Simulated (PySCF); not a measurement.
# Run report: C3H4F3NO, geometry relaxation (part 1 of 2)

- system: C3H4F3NO, SMILES CNC(=O)C(F)(F)F
- method: PBE0-D3(BJ)/def2-SVP geometry optimisation from a GFN2-xTB Hessian, gas phase (PySCF 2.14.0)

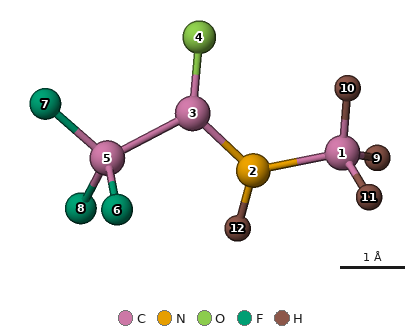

Figure 1. The structure as given in the input (ball-and-stick view, seen at a tilt; atoms are numbered from 1 in the order of the input).

Input:
```
{"job": {"kind": "geom", "xc": "PBE0", "basis": "def2-SVP", "d3": "d3bj", "grid": 1, "maxiter": 40}, "charge": 0, "multiplicity": 1}
C     -1.875555    -0.334229     0.294638
N     -0.496173    -0.302967    -0.133195
C      0.430624     0.424870     0.501529
O      0.437628     0.737768     1.663257
C      1.568217     0.851146    -0.472876
F      1.077388     1.566292    -1.503747
F      2.508364     1.577176     0.112149
F      2.161863    -0.226925    -1.021098
H     -2.167938    -1.351933     0.554268
H     -1.965941     0.305200     1.170542
H     -2.525919     0.038085    -0.497281
H     -0.243340    -0.853909    -0.940279
```

The first line tells a small driver script what to run in PySCF; the rest is the geometry in Å.

Run on 1 CPU thread, shared host.

Command:
```bash
OMP_NUM_THREADS=1 python <driver script> task.json out
```

What the program printed:
```
step      E/eV     max force
  0    -14837.86357   1.2142
  1    -14837.98605   0.6729
  2    -14838.05689   0.5085
  3    -14838.08245   0.9258
  4    -14838.10012   0.6296
  5    -14838.09470   1.0366
  6    -14838.11163   0.5124
  7    -14838.10921   0.5607
  8    -14838.11957   0.2262
  9    -14838.12208   0.2568
 10    -14838.12474   0.2921
 11    -14838.12863   0.2306
 12    -14838.13435   0.2643
 13    -14838.13858   0.2906
 14    -14838.13640   0.3331
 15    -14838.14287   0.0589
 16    -14838.14486   0.0766
 17    -14838.14654   0.0649
 18    -14838.14770   0.1661
 19    -14838.14882   0.1002
 20    -14838.14944   0.1616
 21    -14838.15013   0.1288
 22    -14838.15035   0.1492
 23    -14838.14934   0.4376
 24    -14838.15130   0.0545
 25    -14838.15200   0.0656
 26    -14838.15273   0.1281
 27    -14838.15301   0.0507
 28    -14838.15350   0.0257
 29    -14838.15434   0.0391
 30    -14838.15441   0.0303
 31    -14838.15455   0.0156
```

Trajectory as extended XYZ (Å, eV, eV/Å), 32 frames, from step=0 to step=31:
```
12
Properties=species:S:1:pos:R:3:forces:R:3 step=0 energy=-14837.86357
C    -1.8756   -0.3342    0.2946    0.5990  -0.3710   0.0740
N    -0.4962   -0.3030   -0.1332   -0.9740  -0.1190  -0.2140
C     0.4306    0.4249    0.5015    1.1890  -0.1460  -0.1980
O     0.4376    0.7378    1.6633   -0.2520   0.6160   0.0770
C     1.5682    0.8511   -0.4729    0.5700   0.1660  -0.4070
F     1.0774    1.5663   -1.5037   -0.0550  -0.1690   0.4760
F     2.5084    1.5772    0.1121   -0.3920  -0.2330   0.0900
F     2.1619   -0.2269   -1.0211   -0.2260   0.0140   0.2060
H    -2.1679   -1.3519    0.5543   -0.2830  -0.2790   0.1920
H    -1.9659    0.3052    1.1705   -0.0820   0.1050   0.2980
H    -2.5259    0.0381   -0.4973   -0.2400   0.1180  -0.2550
H    -0.2433   -0.8539   -0.9403    0.1460   0.2980  -0.3390
12
Properties=species:S:1:pos:R:3:forces:R:3 step=1 energy=-14837.98605
C    -1.8654   -0.3621    0.3059    0.2980  -0.2020   0.0650
N    -0.4912   -0.3183   -0.1270   -0.4140  -0.0820  -0.2360
C     0.4257    0.4501    0.4847    0.5600   0.0980   0.3600
O     0.3759    0.8676    1.6204   -0.1050   0.1930  -0.4910
C     1.5809    0.8365   -0.4735    0.3280   0.1150  -0.1630
F     1.1040    1.6048   -1.4689    0.0620  -0.1370   0.3140
F     2.5426    1.5028    0.1417   -0.2790  -0.2100  -0.0440
F     2.1211   -0.2507   -1.0533   -0.1430   0.0770   0.1330
H    -2.1709   -1.3818    0.5582   -0.1420  -0.1910   0.1110
H    -1.9541    0.2682    1.1939   -0.0400   0.0400   0.1700
H    -2.5226    0.0262   -0.4801   -0.1510   0.0510  -0.1160
H    -0.2368   -0.8126   -0.9740    0.0290   0.2470  -0.1030
12
Properties=species:S:1:pos:R:3:forces:R:3 step=2 energy=-14838.05689
C    -1.8660   -0.3836    0.3209    0.1170  -0.0970  -0.0530
N    -0.5129   -0.2715   -0.1704   -0.2640  -0.2420  -0.3610
C     0.4180    0.4643    0.4635    0.2270   0.1140   0.0400
O     0.3462    0.8986    1.5880   -0.0300   0.1340  -0.0900
C     1.6017    0.8207   -0.4645    0.1870   0.0620  -0.0360
F     1.1639    1.6151   -1.4529    0.0740  -0.0680   0.1430
F     2.5623    1.4491    0.1840   -0.1330  -0.1250  -0.0340
F     2.1203   -0.2748   -1.0423   -0.0840   0.0380   0.0400
H    -2.1144   -1.4055    0.6495    0.0260   0.0030   0.0020
H    -1.9591    0.2926    1.1788   -0.0360  -0.0150   0.0640
H    -2.5783   -0.0764   -0.4625    0.0090  -0.0340   0.0690
H    -0.2723   -0.6981   -1.0641   -0.0930   0.2270   0.2150
12
Properties=species:S:1:pos:R:3:forces:R:3 step=3 energy=-14838.08245
C    -1.8630   -0.4108    0.3297    0.0980  -0.0040  -0.1070
N    -0.5212   -0.2487   -0.1844   -0.2820   0.0760   0.3000
C     0.3937    0.5215    0.4390    0.0570   0.3890   0.6340
O     0.2838    1.0269    1.5417    0.0860  -0.2960  -0.8730
C     1.6138    0.8180   -0.4656    0.2950   0.1670  -0.0290
F     1.2397    1.6824   -1.4301    0.2670  -0.3720   0.3940
F     2.6236    1.3495    0.2140   -0.5240  -0.2800  -0.3290
F     2.0500   -0.3056   -1.0744   -0.1510   0.3940   0.1220
H    -2.0766   -1.4475    0.6368    0.0590   0.0140  -0.0270
H    -1.9642    0.2403    1.2064    0.0140  -0.0050   0.0370
H    -2.6006   -0.1031   -0.4311    0.0290  -0.0530   0.0730
H    -0.2698   -0.6923   -1.0541    0.0520  -0.0290  -0.1950
12
Properties=species:S:1:pos:R:3:forces:R:3 step=4 energy=-14838.10012
C    -1.8671   -0.4334    0.3496    0.0220   0.1380  -0.0860
N    -0.5571   -0.1879   -0.2208   -0.0400   0.2240   0.5870
C     0.3758    0.5712    0.4031   -0.2280   0.1330   0.3300
O     0.2640    1.0976    1.4915    0.0750  -0.2860  -0.5360
C     1.6396    0.7979   -0.4636   -0.3960  -0.0890   0.0760
F     1.3303    1.5963   -1.4866   -0.0180   0.1130  -0.2060
F     2.5928    1.3569    0.2319    0.3580   0.1820   0.2750
F     2.1013   -0.3474   -0.9786   -0.0600  -0.1660  -0.0560
H    -2.0303   -1.5035    0.5723    0.0520   0.1130  -0.0920
H    -1.9612    0.1311    1.2936    0.1880  -0.0730  -0.2060
H    -2.6535   -0.0771   -0.3414    0.0640  -0.1340   0.1140
H    -0.3252   -0.5711   -1.1230   -0.0170  -0.1550  -0.2000
12
Properties=species:S:1:pos:R:3:forces:R:3 step=5 energy=-14838.09470
C    -1.8668   -0.4386    0.3525   -0.0790  -0.1660  -0.2670
N    -0.5761   -0.1542   -0.2423   -0.0930  -0.1330  -0.3270
C     0.3640    0.5848    0.3901    0.0440  -0.4070  -0.7630
O     0.2757    1.0593    1.4845   -0.1350   0.4290   0.9340
C     1.6378    0.8038   -0.4572    0.0850   0.0260  -0.0800
F     1.3882    1.6526   -1.4663    0.0900  -0.1690   0.1900
F     2.6195    1.2935    0.2785   -0.2160  -0.0830  -0.1740
F     2.0458   -0.3571   -0.9976   -0.0240   0.1520  -0.0330
H    -1.9601   -1.4973    0.6909    0.1080   0.3910  -0.1690
H    -1.9676    0.2137    1.2277   -0.0470   0.0040   0.0690
H    -2.6957   -0.2199   -0.3602    0.3940  -0.0780   0.2770
H    -0.3556   -0.5100   -1.1724   -0.1260   0.0350   0.3430
12
Properties=species:S:1:pos:R:3:forces:R:3 step=6 energy=-14838.11163
C    -1.8553   -0.4375    0.3468   -0.0560   0.0570   0.2760
N    -0.5469   -0.2138   -0.1928    0.3890   0.2050  -0.2630
C     0.3601    0.5959    0.4012   -0.0940  -0.0160   0.3000
O     0.2479    1.1353    1.4808   -0.0200  -0.1340  -0.4020
C     1.6207    0.8076   -0.4649    0.0570  -0.0720   0.0120
F     1.3480    1.6185   -1.4920   -0.0080  -0.0120   0.0260
F     2.5995    1.3335    0.2397   -0.0090  -0.0120  -0.0090
F     2.0426   -0.3594   -0.9817   -0.0410   0.0830   0.0040
H    -2.0350   -1.5041    0.5373   -0.0280  -0.0950   0.0280
H    -1.9285    0.1100    1.3000    0.0240  -0.0720  -0.1180
H    -2.6257   -0.0635   -0.3379   -0.1740   0.0420  -0.0640
H    -0.3182   -0.5919   -1.1087   -0.0400   0.0260   0.2100
12
Properties=species:S:1:pos:R:3:forces:R:3 step=7 energy=-14838.10921
C    -1.8547   -0.4294    0.3476    0.0280   0.0270  -0.1520
N    -0.5697   -0.1564   -0.2497   -0.4820  -0.0930   0.2710
C     0.3490    0.5958    0.3815    0.2180   0.0050  -0.2560
O     0.2280    1.1013    1.4668   -0.0100   0.2550   0.3480
C     1.6240    0.8097   -0.4595    0.3590   0.1460  -0.0230
F     1.3877    1.6480   -1.4803    0.0480  -0.1710   0.2910
F     2.6090    1.3050    0.2784   -0.3770  -0.1880  -0.2930
F     2.0292   -0.3568   -0.9908    0.0050   0.1240   0.0130
H    -1.9783   -1.4963    0.5861    0.0310  -0.0490   0.0070
H    -1.9039    0.1466    1.2759   -0.0780   0.0490   0.1170
H    -2.6775   -0.1200   -0.3186    0.0600   0.0010   0.0440
H    -0.3337   -0.6169   -1.1095    0.1990  -0.1060  -0.3650
12
Properties=species:S:1:pos:R:3:forces:R:3 step=8 energy=-14838.11957
C    -1.8560   -0.4354    0.3463   -0.0190   0.0040   0.1040
N    -0.5547   -0.1913   -0.2106    0.1420   0.1170  -0.0590
C     0.3584    0.5972    0.3970   -0.0300  -0.0020   0.1770
O     0.2413    1.1342    1.4751   -0.0060  -0.0600  -0.2180
C     1.6248    0.8041   -0.4614    0.0000  -0.0160   0.0180
F     1.3557    1.6293   -1.4771    0.0180   0.0210  -0.0140
F     2.6073    1.3159    0.2492   -0.0210  -0.0490  -0.0150
F     2.0351   -0.3590   -0.9934   -0.0060   0.0520   0.0110
H    -2.0119   -1.5039    0.5564   -0.0060  -0.0420   0.0200
H    -1.9267    0.1247    1.2880   -0.0010  -0.0190  -0.0060
H    -2.6466   -0.0895   -0.3338   -0.0800   0.0230  -0.0350
H    -0.3175   -0.5956   -1.1078    0.0100  -0.0280   0.0180
12
Properties=species:S:1:pos:R:3:forces:R:3 step=9 energy=-14838.12208
C    -1.8580   -0.4387    0.3509   -0.0180  -0.0100  -0.0250
N    -0.5677   -0.1673   -0.2332   -0.0950   0.0090   0.0990
C     0.3473    0.6113    0.3804    0.0370   0.0910   0.0770
O     0.2221    1.1590    1.4512    0.0030  -0.0430  -0.1320
C     1.6287    0.8034   -0.4615    0.1190   0.1440  -0.0350
F     1.3962    1.6528   -1.4734    0.0460  -0.1530   0.2010
F     2.6154    1.2818    0.2737   -0.1690  -0.0700  -0.1130
F     2.0250   -0.3605   -1.0012   -0.0440   0.0570  -0.0190
H    -1.9864   -1.5139    0.5626    0.0050   0.0640  -0.0210
H    -1.9189    0.1154    1.2974    0.0100  -0.0140  -0.0340
H    -2.6758   -0.1045   -0.3111    0.0760  -0.0360   0.0530
H    -0.3186   -0.6083   -1.1079    0.0290  -0.0390  -0.0520
12
Properties=species:S:1:pos:R:3:forces:R:3 step=10 energy=-14838.12474
C    -1.8551   -0.4394    0.3498   -0.0410   0.0040  -0.0820
N    -0.5676   -0.1674   -0.2350   -0.0230  -0.0310   0.0680
C     0.3476    0.6139    0.3771   -0.0420   0.0130   0.0250
O     0.2153    1.1753    1.4382   -0.0120   0.0100   0.0010
C     1.6283    0.8033   -0.4597    0.0810   0.1170  -0.0080
F     1.3986    1.6848   -1.4408    0.1000  -0.0860   0.1150
F     2.6256    1.2459    0.2861   -0.1880  -0.1270  -0.1840
F     1.9977   -0.3519   -1.0385    0.0230   0.1040   0.0140
H    -1.9795   -1.5080    0.5864    0.0350  -0.0060   0.0010
H    -1.9178    0.1364    1.2789   -0.0440   0.0390   0.0860
H    -2.6755   -0.1313   -0.3201    0.0670   0.0010   0.0340
H    -0.3083   -0.6310   -1.0944    0.0430  -0.0390  -0.0700
12
Properties=species:S:1:pos:R:3:forces:R:3 step=11 energy=-14838.12863
C    -1.8531   -0.4417    0.3501   -0.0200  -0.0130  -0.0190
N    -0.5632   -0.1767   -0.2282    0.0610  -0.0160   0.0320
C     0.3428    0.6237    0.3742   -0.0370  -0.0450   0.0170
O     0.2003    1.2071    1.4222   -0.0140   0.0100  -0.0180
C     1.6259    0.8058   -0.4605    0.0380   0.0330  -0.0320
F     1.4075    1.7127   -1.4174    0.0960  -0.0410   0.0380
F     2.6346    1.2124    0.2882   -0.1470  -0.1200  -0.1310
F     1.9713   -0.3444   -1.0692    0.0210   0.1630   0.0530
H    -1.9821   -1.5100    0.5825    0.0220  -0.0180   0.0160
H    -1.9175    0.1338    1.2796   -0.0450   0.0300   0.0800
H    -2.6670   -0.1290   -0.3219   -0.0040   0.0210  -0.0120
H    -0.2903   -0.6632   -1.0719    0.0290  -0.0030  -0.0240
12
Properties=species:S:1:pos:R:3:forces:R:3 step=12 energy=-14838.13435
C    -1.8524   -0.4445    0.3557   -0.0120   0.0020   0.0530
N    -0.5574   -0.2062   -0.2173    0.2580   0.0570  -0.0050
C     0.3364    0.6275    0.3609   -0.1230  -0.0340   0.0000
O     0.1792    1.2490    1.3856   -0.0230  -0.0400  -0.0600
C     1.6232    0.8105   -0.4660   -0.0620   0.0050  -0.0170
F     1.4318    1.7543   -1.3870    0.0170   0.0960  -0.0520
F     2.6288    1.1672    0.3039    0.0870  -0.0150   0.0290
F     1.9579   -0.3145   -1.1172    0.0020  -0.0640  -0.0010
H    -1.9999   -1.5089    0.5809   -0.0120  -0.1010   0.0430
H    -1.9127    0.1291    1.2884   -0.0150   0.0100   0.0290
H    -2.6547   -0.1135   -0.3168   -0.0940   0.0420  -0.0690
H    -0.2708   -0.7192   -1.0432   -0.0220   0.0430   0.0510
12
Properties=species:S:1:pos:R:3:forces:R:3 step=13 energy=-14838.13858
C    -1.8517   -0.4536    0.3606    0.0300  -0.0120   0.0530
N    -0.5548   -0.2101   -0.2119    0.2110   0.0360  -0.0170
C     0.3249    0.6494    0.3493   -0.0850   0.0680   0.1110
O     0.1530    1.3013    1.3554    0.0240  -0.1620  -0.2400
C     1.6233    0.8138   -0.4692    0.0650   0.0410  -0.0450
F     1.4715    1.7983   -1.3606    0.0650  -0.1570   0.1160
F     2.6457    1.1066    0.3154   -0.1460  -0.0670  -0.1310
F     1.9194   -0.3090   -1.1534   -0.0320   0.1890   0.0730
H    -1.9903   -1.5206    0.5863   -0.0180  -0.0420   0.0270
H    -1.9201    0.1207    1.2931    0.0120   0.0020   0.0080
H    -2.6561   -0.1264   -0.3122   -0.0760   0.0230  -0.0720
H    -0.2557   -0.7397   -1.0248   -0.0500   0.0840   0.1180
12
Properties=species:S:1:pos:R:3:forces:R:3 step=14 energy=-14838.13640
C    -1.8525   -0.4627    0.3651    0.0950  -0.0120   0.0150
N    -0.5534   -0.1969   -0.2085   -0.2080  -0.0480   0.0370
C     0.3164    0.6704    0.3445    0.1810  -0.1450  -0.1930
O     0.1434    1.3159    1.3463   -0.0120   0.2210   0.2490
C     1.6250    0.8167   -0.4707    0.0050  -0.1660  -0.0080
F     1.5057    1.7974   -1.3624   -0.0330  -0.0100  -0.0520
F     2.6539    1.0822    0.3069   -0.0230   0.0490   0.1430
F     1.9029   -0.3179   -1.1425   -0.0710   0.1260  -0.0660
H    -1.9715   -1.5369    0.5908   -0.0080   0.1140  -0.0280
H    -1.9381    0.1084    1.3010    0.0700  -0.0310  -0.0660
H    -2.6633   -0.1434   -0.3095    0.0190  -0.0400  -0.0090
H    -0.2593   -0.7025   -1.0331   -0.0140  -0.0580  -0.0210
12
Properties=species:S:1:pos:R:3:forces:R:3 step=15 energy=-14838.14287
C    -1.8502   -0.4568    0.3636   -0.0090  -0.0010   0.0220
N    -0.5502   -0.2170   -0.2066    0.0080   0.0180   0.0180
C     0.3222    0.6525    0.3434   -0.0060  -0.0100  -0.0270
O     0.1468    1.3086    1.3422   -0.0010   0.0210   0.0180
C     1.6227    0.8155   -0.4708    0.0200  -0.0100  -0.0420
F     1.4890    1.8121   -1.3465    0.0140  -0.0240   0.0390
F     2.6429    1.0819    0.3212   -0.0130  -0.0120  -0.0180
F     1.9104   -0.2964   -1.1709   -0.0270   0.0480   0.0210
H    -1.9880   -1.5218    0.6056   -0.0030  -0.0020   0.0050
H    -1.9235    0.1300    1.2889    0.0100  -0.0070  -0.0190
H    -2.6552   -0.1409   -0.3189    0.0060  -0.0050  -0.0070
H    -0.2576   -0.7370   -1.0234    0.0030  -0.0170  -0.0100
12
Properties=species:S:1:pos:R:3:forces:R:3 step=16 energy=-14838.14486
C    -1.8491   -0.4611    0.3664    0.0060   0.0020  -0.0030
N    -0.5460   -0.2243   -0.2004   -0.0390   0.0030   0.0230
C     0.3175    0.6608    0.3376    0.0140  -0.0030  -0.0240
O     0.1350    1.3327    1.3247   -0.0030   0.0100   0.0100
C     1.6213    0.8177   -0.4729    0.0580  -0.0010  -0.0140
F     1.5070    1.8358   -1.3260    0.0150  -0.0500   0.0510
F     2.6478    1.0475    0.3254   -0.0620  -0.0090  -0.0440
F     1.8902   -0.2848   -1.1950   -0.0210   0.0590   0.0110
H    -1.9879   -1.5250    0.6143    0.0030   0.0170  -0.0020
H    -1.9257    0.1320    1.2872    0.0050  -0.0050  -0.0160
H    -2.6513   -0.1490   -0.3224    0.0190  -0.0130   0.0100
H    -0.2495   -0.7518   -1.0112    0.0050  -0.0100  -0.0020
12
Properties=species:S:1:pos:R:3:forces:R:3 step=17 energy=-14838.14654
C    -1.8481   -0.4638    0.3689    0.0090  -0.0090  -0.0250
N    -0.5418   -0.2336   -0.1937   -0.0460  -0.0260  -0.0040
C     0.3147    0.6646    0.3326    0.0060   0.0300   0.0040
O     0.1246    1.3521    1.3082    0.0090  -0.0160  -0.0130
C     1.6206    0.8188   -0.4744    0.0180   0.0260  -0.0210
F     1.5207    1.8589   -1.3018    0.0120  -0.0480   0.0420
F     2.6501    1.0159    0.3284   -0.0310  -0.0170  -0.0230
F     1.8733   -0.2695   -1.2226   -0.0030   0.0400   0.0100
H    -1.9896   -1.5252    0.6271    0.0090   0.0270  -0.0050
H    -1.9278    0.1394    1.2822   -0.0050   0.0030   0.0000
H    -2.6458   -0.1582   -0.3284    0.0220  -0.0150   0.0210
H    -0.2418   -0.7687   -0.9987    0.0000   0.0040   0.0140
```

The PySCF run behind this (12 atoms in its input) took 3.7 min on one thread of Arm Neoverse V1, with a peak memory of 0.48 GiB. The machine was shared, so the time is rough.
